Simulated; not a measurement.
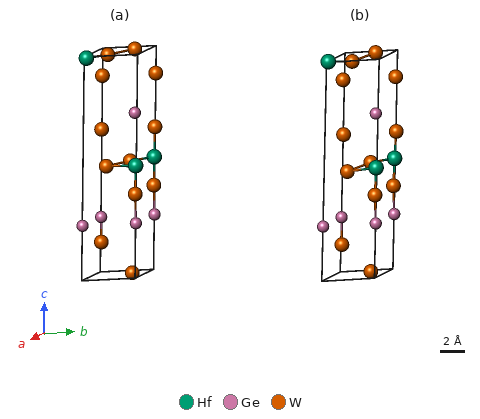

The structure of solid HfGeW4 (a generated structure, set up in P1) (coarse preliminary run) before (left) and after (right) a relaxation, at one scale.

Style: ball-and-stick. Shown: the cell of the calculation, slightly off an axis.

All numbers below come from an electronic-structure code, DFT PBE, scalar-relativistic, plane waves, PAW.

Input
```yaml
crystal:
  lattice:
    - [4.5845778731, 0.0123598946, -0.0749651617]
    - [-2.2815849538, 4.0854608215, 0.0878269367]
    - [-0.3143204666, 0.2437436641, 19.6374432123]
  atoms:
    - { symbol: Hf, position: [0.9701464142, 0.0308803416, -0.0065854733] }
    - { symbol: Hf, position: [0.0085149106, -0.0098873769, 0.5035895538] }
    - { symbol: Ge, position: [0.0008384285, 0.0049342435, 0.2455759275] }
    - { symbol: Ge, position: [-0.0195010812, -0.0453348358, 0.7392851356] }
    - { symbol: W, position: [0.3217684452, 0.7110810519, 0.0009711794] }
    - { symbol: W, position: [0.3265728392, 0.6510420369, 0.5021357593] }
    - { symbol: W, position: [0.6640397943, 0.324918986, -0.0066987768] }
    - { symbol: W, position: [0.6604198621, 0.3176964315, 0.4949721106] }
    - { symbol: W, position: [0.0064718696, -0.0116217218, 0.3766289745] }
    - { symbol: W, position: [1.02662276, 0.00686479, 0.8781912215] }
    - { symbol: W, position: [0.0215210179, 0.0205805264, 0.1342510456] }
    - { symbol: W, position: [0.0125847397, -0.0011544732, 0.6376833424] }
basis:
  ecutwfc: 420
kpoints:
  mp_grid: { grid: [6, 6, 1] }
hamiltonian:
  xc: pbe
scf:
  occupations: { method: gaussian, width: 0.2 }
  lower_state_search: "off"
output:
  forces: true
  stress: true
  eigenvalues: true
relax:
  adjacent_minimum: "off"
  f_tol: 0.025
  max_steps: 60
  cell: { stress_tol: 0.25 }
```

Run as
```bash
dft run input.yaml --threads 1 --pin off --max-ram 2560MiB --backend cpu --events-out ev --progress --plain --runs-dir out
```

> Describe what moved and what it gained.

The run was cut off at its time limit before the relaxation converged, so the last structure is only a point on the way. The energy falls by 4.807 eV per cell of the calculation in 2 geometry steps. The largest force component goes from 12 to 1.8 eV/Å. Pressure: 1.27 GPa at the start and 0.40 GPa at the end. W7 moves most relative to the cell: 0.30 Å roughly along [−3 3 −1]. Largest moves by element: W 0.30 Å, Ge 0.25 Å, Hf 0.17 Å. The drawn cell changes as follows: a 4.585 → 4.538 Å (−1.0 %), b 4.680 → 4.620 Å (−1.3 %), c 19.641 → 19.190 Å (−2.3 %), α 87.9° → 86.6°, β 91.9° → 93.3°, γ 119.0° → 119.2°; the volume changes by −4.8 %. Some distances before and after: Hf1–W11 2.769 → 2.373 Å, Ge4–W12 2.001 → 2.389 Å, W7–W10 3.552 → 3.220 Å, W7–W10 (another image) 3.387 → 3.064 Å. Among the angles between lasting bonds that change: Hf1–W7–W5 175.9° → 163.5°, W7–W5–W7 130.3° → 118.1°, Hf2–W8–W6 173.3° → 161.2°. The space group stays P1 (No. 1). The run took 9.4 min on 1 thread of Intel(R) Xeon(R) Processor @ 2.50GHz (Skylake/Cascade Lake) (shared host), peak memory 1 GiB.
